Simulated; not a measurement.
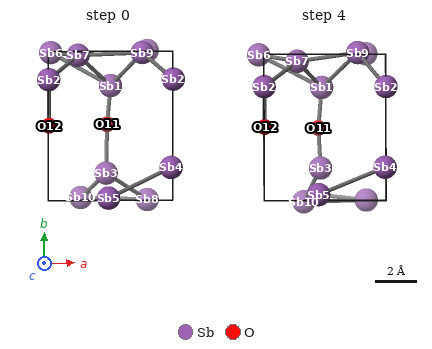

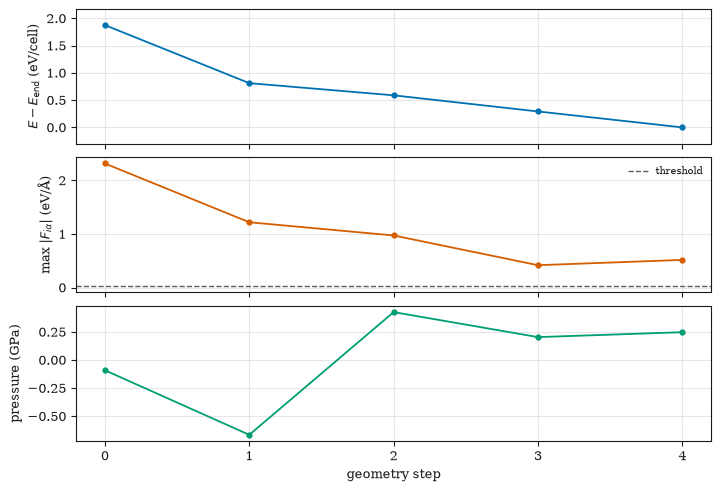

First and last geometry of a relaxation of a crystal of Sb$_{5}$O (a generated structure, set up in P1) (coarse preliminary run), with the history of the run. Style: ball-and-stick. Shown: the cell of the calculation, along the c axis.

Level of theory: DFT PBE, scalar-relativistic, plane waves, PAW. (plane-wave cutoff 420 eV; k-point mesh 4 × 4 × 2; occupations gaussian; smearing width 0.2 eV; no spin polarisation; cell and atoms relaxed; force threshold 0.025 eV/Å; at most 60 steps)

### What do the curves and the structures tell?

The run was cut off at its time limit before the relaxation converged, so the last structure is only a point on the way. The largest move relative to the cell is that of Sb10, 0.52 Å along [2 −1 1]. Largest moves by element: Sb 0.52 Å, O 0.19 Å. Cell: a 6.189 → 6.055 Å (−2.2 %), b 7.404 → 7.267 Å (−1.9 %), c 10.513 → 10.802 Å (+2.7 %), γ 89.7° → 90.1°. Volume −1.3 %. Some distances before and after: Sb3–Sb8 3.462 → 4.073 Å, Sb6–Sb7 2.687 → 3.182 Å, Sb4–Sb10 3.521 → 3.975 Å, Sb3–O11 2.435 → 1.998 Å. Among the angles between lasting bonds that change: Sb5–Sb10–Sb8 118.3° → 92.2°, Sb6–Sb10–Sb8 118.2° → 143.9°, Sb6–Sb8–Sb10 116.9° → 91.8°. The space group stays P1 (No. 1). After 4 geometry steps the energy has fallen by 1.876 eV per cell of the calculation. Largest force component: 2.3 eV/Å at the start, 0.52 eV/Å at the end. The pressure goes from −0.09 to 0.25 GPa. Cost: 6.2 min on 1 thread of Intel(R) Xeon(R) Platinum 8488C (Sapphire Rapids), on a shared host, peak memory 1.1 GiB.
